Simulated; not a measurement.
Consider C$_{4}$H$_{6}$CrS$_{4}$ (SMILES CC1[S][Cr+]2([S]C(C)=[S]->2)<-[S]=1) (charge +1, quartet).

```xyz
15

C    -2.5018    0.2506   -0.0656
C    -3.8406   -0.3802   -0.0483
C     2.4250    0.1139   -0.2201
C     3.7638   -0.5155   -0.1741
Cr   -0.0064    1.3453   -0.1537
S    -1.3772   -0.1185   -1.2929
S    -2.0029    1.3197    1.1489
S     1.2721   -0.1903    0.9987
S     1.9847    1.1851   -1.4553
H    -4.5500    0.2103    0.5469
H    -3.7418   -1.3754    0.4234
H    -4.2217   -0.5380   -1.0678
H     4.2189   -0.5487   -1.1734
H     3.7180   -1.5209    0.2689
H     4.4121    0.1021    0.4745
```

Geometry: PBE0-D3(BJ)/def2-SVP; ⟨S²⟩ = 3.97, above the pure value of 3.75.

These are results of an electronic-structure code, isolated molecule in a Gaussian basis; Kohn-Sham density functional theory, functional PBE0, not measurements.

Predict the electron density, electron localisation function and spin density between the atoms.

Answer. C–C (1.48 Å): ρ is about 1.8 e/Å³ halfway; the ELF peaks at about 0.95 between the atoms (localised, covalent bonding).
C–S (1.69 Å): ρ at the midpoint is about 1.5 e/Å³; the ELF peaks at about 0.90 between the atoms, as expected for a covalent bond.
Cr–S (2.31 Å): ρ at the midpoint is about 0.57 e/Å³; the ELF peaks at about 0.90 in the valence shell of S, 0.9 Å from its nucleus, and is about 0.60 at the midpoint.
C–H (1.10 Å): the density is about 1.9 e/Å³ at the midpoint; the ELF climbs to about 1 towards the hydrogen, as it does in any bond to H: an ordinary covalent bond to hydrogen.
The unpaired spin (3 electrons) lies mostly on Cr5 (about 3.2), in electrons by Hirshfeld's partition, with opposite, polarisation-induced spin on S8 and S6.

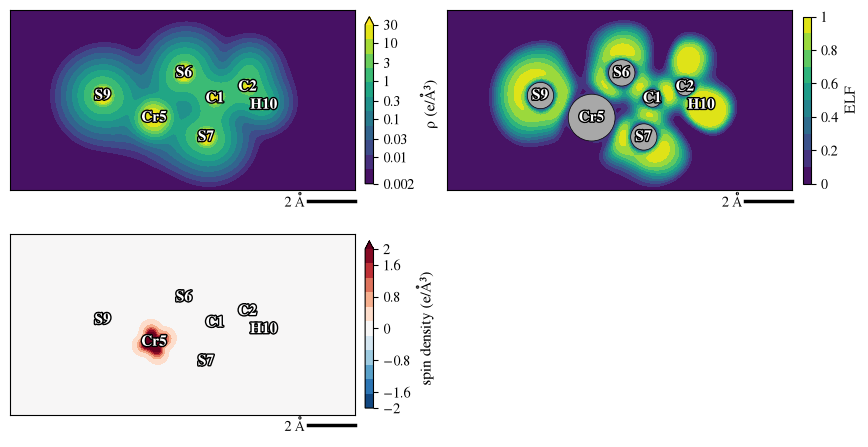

Computed electron density, electron localisation function and spin density on the plane of atoms S6, Cr5 and S9, in this order. Grey discs cover the atomic cores in the ELF map. 

The run behind this (15 atoms in its input) took 13 s (wall time) on 8 threads of Intel Xeon Platinum 8488C (Sapphire Rapids). The command was `dft run input.yaml --threads 8 --pin off --max-ram 13920MiB --events-out events.jsonl --progress --plain --runs-dir runs`. The host was shared with other jobs. The program was a development build.
